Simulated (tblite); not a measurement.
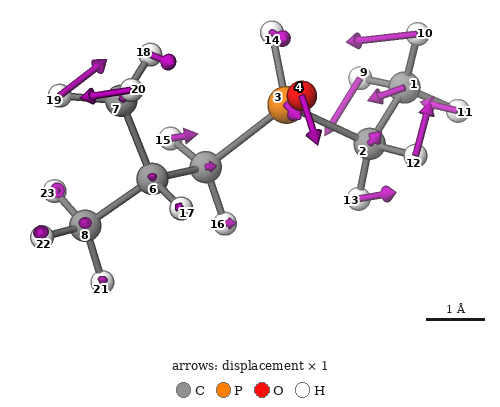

A relaxation of C6H15OP. The starting structure is drawn; purple arrows show the displacements, at their true length. The two geometries are superimposed by the best rigid fit.

The picture is a ball-and-stick view, seen at a tilt.

These are results of tblite 0.8.0, GFN2-xTB geometry optimisation, gas phase, not measurements. 

Q: Atoms of which element are displaced furthest, and by how much?

A: Hydrogen: up to 1.47 Å, against 0.99 Å for oxygen.

Q: What did the optimiser do to the structure, and how much energy did it gain?

A: The atom that moves furthest after the best rigid fit is an H atom (1.47 Å). By element the largest moves are H 1.47 Å, O 0.99 Å, C 0.74 Å, P 0.61 Å. Some distances before and after: C–H 1.134 → 1.095 Å, O–P 1.504 → 1.465 Å, C–C 1.496 → 1.526 Å, C–P 1.803 → 1.832 Å. Among the angles between lasting bonds that change: P–C–H 113.5° → 106.8°, C–C–H 106.1° → 111.1°, C–C–H 112.3° → 107.5°. Among other motions, groups turn about C–P by about 60°, C–C by about 60°, C–P by about 25°. After 189 geometry steps the energy has fallen by 67.8 kJ/mol.
